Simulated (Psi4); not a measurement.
**Property calculation, with input and output: GeClF**

- system: GeClF
- method: PBE0/6-31G*, RKS (Psi4 1.11)

The geometry comes from this level: PBE0-D4/def2-TZVP.

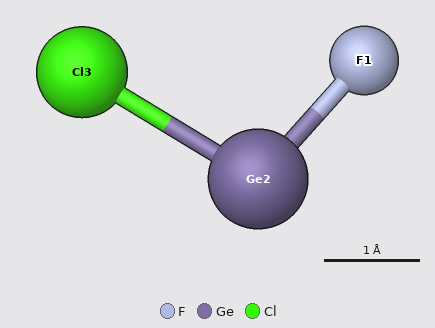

Fig. 1: The structure (ball-and-stick view, seen at a tilt; atoms are numbered from 1 in the order of the input). Sticks mark near contacts.

Summary:

| quantity | value |
| --- | --- |
| outcome | converged |
| total energy | −2636.309788 hartree |
| basis functions | 64 |
| HOMO | −8.39 eV |
| LUMO | −2.80 eV |
| dipole moment | 2.24 D |
| hardware | 1 thread of Intel Xeon (Emerald Rapids), 16 GiB of memory available, shared host |
| wall time | 4.2 s |
| peak memory | 0.46 GiB |

The input (clfge.in):
```
memory 1.6 GB

molecule m {
  0 1
  F      0.110400     1.418700     0.206200
  Ge    -0.762800     0.035600    -0.410300
  Cl     0.641600    -1.519100     0.191000
  symmetry c1
}

set globals {
  basis 6-31G*
  puream true
  scf_type df
  dft_radial_points 99
  dft_spherical_points 590
  df_basis_scf cc-pvtz-jkfit
}

e, wfn = energy('pbe0', return_wfn=True)
oeprop(wfn, 'DIPOLE', 'QUADRUPOLE', 'MULLIKEN_CHARGES', 'LOWDIN_CHARGES')
```

Run as:
```bash
psi4 -n 1 clfge.in clfge.out
```

What the program printed:
```
Psi4 1.11 release

   => Loading Basis Set <=

    Name: 6-31G*
    Role: ORBITAL
    Keyword: BASIS

         ---------------------------------------------------------
                                   SCF
                              RKS Reference
                        1 Threads,   1525 MiB Core
         ---------------------------------------------------------

  ==> Geometry <==

    Molecular point group: c1
    Full point group: Cs

    Geometry (in Angstrom), charge = 0, multiplicity = 1:

       Center              X                  Y                   Z               Mass
    ------------   -----------------  -----------------  -----------------  -----------------
         F            0.487872817879     1.609328188104     0.000000000000    18.998403162730
         GE          -0.573631200357     0.220542632566    -0.000000000000    73.921177761000
         CL           0.947548658401    -1.340548324844     0.000000000000    34.968852682000

  Running in c1 symmetry.

  Rotational constants: A =      0.41908  B =      0.12426  C =      0.09584 [cm^-1]
  Rotational constants: A =  12563.66539  B =   3725.36707  C =   2873.36067 [MHz]
  Nuclear repulsion =  246.377351934708940

  Charge       = 0
  Multiplicity = 1
  Electrons    = 58
  Nalpha       = 29
  Nbeta        = 29

  ==> Algorithm <==

  SCF Algorithm Type is DF.
  DIIS enabled.
  MOM disabled.
  Fractional occupation disabled.
  Guess Type is SAD.
  Energy threshold   = 1.00e-06
  Density threshold  = 1.00e-06
  Integral threshold = 1.00e-12

  ==> Primary Basis <==

  Basis Set: 6-31G*
    Blend: 6-31G*
    Number of shells: 26
    Number of basis functions: 64
    Number of Cartesian functions: 69
    Spherical Harmonics?: true
    Max angular momentum: 2

  ==> DFT Potential <==

   => LibXC <=

    Version 7.1.2

   => Composite Functional: PBE0 <=

    PBE0 Hyb-GGA Exchange-Correlation Functional

    Deriv               =              1
    GGA                 =           TRUE
    Meta                =          FALSE

    Exchange Hybrid     =           TRUE
    MP2 Hybrid          =          FALSE

   => Exchange Functionals <=

    0.7500   Perdew, Burke & Ernzerhof

   => Exact (HF) Exchange <=

    0.2500               HF

   => Correlation Functionals <=

    1.0000   Perdew, Burke & Ernzerhof

   => LibXC Density Thresholds  <==

    XC_HYB_GGA_XC_PBEH:  1.00E-15

   => Molecular Quadrature <=

    Radial Scheme          =       TREUTLER
    Pruning Scheme         =           NONE
    Nuclear Scheme         =       TREUTLER

    Blocking Scheme        =         OCTREE
    BS radius alpha        =              1
    Pruning alpha          =              1
    Radial Points          =             99
    Spherical Points       =            590
    Total Points           =         166206
    Total Blocks           =           1315
    Max Points             =            256
    Max Functions          =             62
    Weights Tolerance      =       1.00E-15

   => Loading Basis Set <=

    Name: CC-PVTZ-JKFIT
    Role: JKFIT
    Keyword: DF_BASIS_SCF

  ==> Integral Setup <==

  DFHelper Memory: AOs need 0.014 GiB; user supplied 0.893 GiB.
  SCF_SUBTYPE=INCORE selected. In-core MEM_DF algorithm will be used.
  Using in-core AOs.

  ==> MemDFJK: Density-Fitted J/K Matrices <==

    J tasked:                   Yes
    K tasked:                   Yes
    wK tasked:                   No
    Memory [MiB]:               914
    Algorithm:                 Core
    Schwarz Cutoff:           1E-12
    Mask sparsity (%):       2.1484
    Fitting Condition:        1E-10

   => Auxiliary Basis Set <=

  Basis Set: CC-PVTZ-JKFIT
    Blend: CC-PVTZ-JKFIT
    Number of shells: 113
    Number of basis functions: 407
    Number of Cartesian functions: 510
    Spherical Harmonics?: true
    Max angular momentum: 4

  Cached 100.0% of DFT collocation blocks in 0.224 [GiB].

  Minimum eigenvalue in the overlap matrix is 3.4120939015E-02.
  Reciprocal condition number of the overlap matrix is 1.0577010149E-02.
    Using symmetric orthogonalization.

  ==> Pre-Iterations <==

  SCF Guess: Superposition of Atomic Densities via on-the-fly atomic UHF (no occupation information).

   -------------------------
    Irrep   Nso     Nmo
   -------------------------
     A         64      64
   -------------------------
    Total      64      64
   -------------------------

  ==> Iterations <==

                           Total Energy        Delta E     RMS |[F,P]|

   @DF-RKS iter SAD: -2632.60003975533755   -2.63260e+03   0.00000e+00
   @DF-RKS iter   1: -2635.09427533823555   -2.49424e+00   4.08610e-02 ADIIS/DIIS
   @DF-RKS iter   2: -2634.07804703278634    1.01623e+00   5.98667e-02 ADIIS/DIIS
   @DF-RKS iter   3: -2636.30241140830458   -2.22436e+00   3.20206e-03 ADIIS/DIIS
   @DF-RKS iter   4: -2636.30552085404861   -3.10945e-03   1.74996e-03 ADIIS/DIIS
   @DF-RKS iter   5: -2636.30976493139042   -4.24408e-03   1.22782e-04 ADIIS/DIIS
   @DF-RKS iter   6: -2636.30978636501823   -2.14336e-05   2.68476e-05 DIIS
   @DF-RKS iter   7: -2636.30978803475773   -1.66974e-06   9.53480e-06 DIIS
   @DF-RKS iter   8: -2636.30978829604555   -2.61288e-07   1.84920e-06 DIIS
   @DF-RKS iter   9: -2636.30978830435970   -8.31415e-09   3.18486e-07 DIIS
  Energy and wave function converged.

  ==> Post-Iterations <==

   Electrons on quadrature grid:
      Ntotal   =   57.9999995920 ; deviation = -4.080e-07

    Orbital Energies [Eh]
    ---------------------

    Doubly Occupied:

       1A   -399.155766     2A   -101.693492     3A    -50.005409
       4A    -44.490170     5A    -44.488551     6A    -44.487625
       7A    -24.763538     8A     -9.525280     9A     -7.256905
      10A     -7.253265    11A     -7.251650    12A     -6.368674
      13A     -4.525126    14A     -4.520810    15A     -4.517300
      16A     -1.308392    17A     -1.299230    18A     -1.299014
      19A     -1.296053    20A     -1.292447    21A     -1.174580
      22A     -0.841530    23A     -0.555714    24A     -0.442185
      25A     -0.429357    26A     -0.422818    27A     -0.349873
      28A     -0.341830    29A     -0.308402

    Virtual:

      30A     -0.102899    31A     -0.005569    32A      0.016906
      33A      0.117204    34A      0.176538    35A      0.178591
      36A      0.236600    37A      0.386920    38A      0.400960
      39A      0.442209    40A      0.466578    41A      0.507791
      42A      0.511206    43A      0.553978    44A      0.577858
      45A      0.705523    46A      0.882638    47A      0.885678
      48A      0.950484    49A      0.955004    50A      1.205726
      51A      1.302882    52A      1.326194    53A      1.361046
      54A      1.775159    55A      1.861236    56A      1.866230
      57A      1.956988    58A      1.978220    59A      2.338604
      60A      3.305369    61A      3.308540    62A      3.355639
      63A      3.377130    64A      3.522671

    Final Occupation by Irrep:
              A
    DOCC [    29 ]
    NA   [    29 ]
    NB   [    29 ]

  @DF-RKS Final Energy: -2636.30978830435970

   => Energetics <=

    Nuclear Repulsion Energy =            246.3773519347089405
    One-Electron Energy =               -4159.8925981503398361
    Two-Electron Energy =                1365.7343841284700829
    DFT Exchange-Correlation Energy =     -88.5289262171986735
    Empirical Dispersion Energy =           0.0000000000000000
    VV10 Nonlocal Energy =                  0.0000000000000000
    Total Energy =                      -2636.3097883043596994

Computation Completed

Properties will be evaluated at   0.000000,   0.000000,   0.000000 [a0]

Properties computed using the SCF density matrix

 Multipole Moments:

 ------------------------------------------------------------------------------------
     Multipole            Electronic (a.u.)      Nuclear  (a.u.)        Total (a.u.)
 ------------------------------------------------------------------------------------

 L = 1.  Multiply by 2.5417464519 to convert [e a0] to [Debye]
 Dipole X            :         -4.9278401            4.0496531           -0.8781869
 Dipole Y            :          2.4078054           -2.3583850            0.0494204
 Dipole Z            :         -0.0000000            0.0000000           -0.0000000
 Magnitude           :                                                    0.8795764

 ------------------------------------------------------------------------------------

	total time  =          3 seconds =       0.05 minutes

Properties will be evaluated at   0.000000,   0.000000,   0.000000 [a0]
OEProp: No title given, name of density matrix used for the following properties is 'SCF density'

 Multipole Moments:

 ------------------------------------------------------------------------------------
     Multipole            Electronic (a.u.)      Nuclear  (a.u.)        Total (a.u.)
 ------------------------------------------------------------------------------------

 L = 1.  Multiply by 2.5417464519 to convert [e a0] to [Debye]
 Dipole X            :         -4.9278401            4.0496531           -0.8781869
 Dipole Y            :          2.4078054           -2.3583850            0.0494204
 Dipole Z            :         -0.0000000            0.0000000           -0.0000000
 Magnitude           :                                                    0.8795764

 L = 2.  Multiply by 1.3450342976 to convert [e a0^2] to [Debye ang]
 Quadrupole XX       :       -125.6833343           99.7587349          -25.9245994
 Quadrupole XY       :         66.0773895          -66.3360576           -0.2586681
 Quadrupole XZ       :          0.0000000            0.0000000            0.0000000
 Quadrupole YY       :       -226.0256297          197.8943837          -28.1312460
 Quadrupole YZ       :         -0.0000000           -0.0000000           -0.0000000
 Quadrupole ZZ       :        -23.4417737            0.0000000          -23.4417737
 Traceless XX        :         -0.6330884            0.5410287           -0.0920597
 Traceless YY        :       -100.9753838           98.6766775           -2.2987064
 Traceless ZZ        :        101.6084722          -99.2177062            2.3907660

 ------------------------------------------------------------------------------------
  Mulliken Charges: (a.u.)
   Center  Symbol    Alpha    Beta     Spin     Total
       1     F     4.69533  4.69533  0.00000 -0.39066
       2    GE    15.69801 15.69801  0.00000  0.60398
       3    CL     8.60666  8.60666  0.00000 -0.21332

   Total alpha = 29.00000, Total beta = 29.00000, Total charge = -0.00000

  Lowdin Charges: (a.u.)
   Center  Symbol    Alpha    Beta     Spin     Total
       1     F     4.62549  4.62549  0.00000 -0.25098
       2    GE    15.81166 15.81166  0.00000  0.37669
       3    CL     8.56286  8.56286  0.00000 -0.12571

  Total alpha = 29.00000, Total beta = 29.00000, Total charge = -0.00000

    Psi4 run time: 0:00:03.22
```

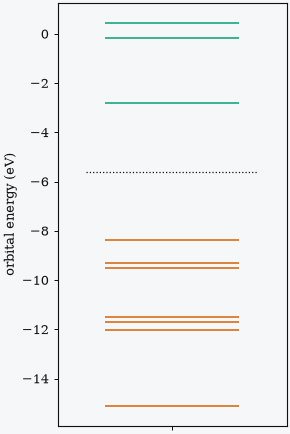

Fig. 2: Orbital energies near the frontier; the dotted line parts filled from empty levels, and levels within 0.02 eV of each other stand side by side. Highest filled −8.39 eV, lowest empty −2.80 eV, 5.59 eV apart.

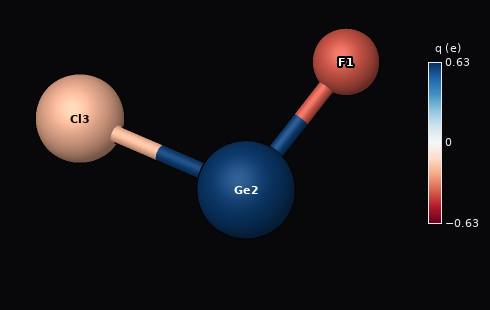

Fig. 3: Mulliken charges, as the colour of each atom (ball-and-stick view, seen at a tilt; atoms are numbered from 1 in the order of the input). By element: F −0.39, Ge +0.60 and Cl −0.21 e.
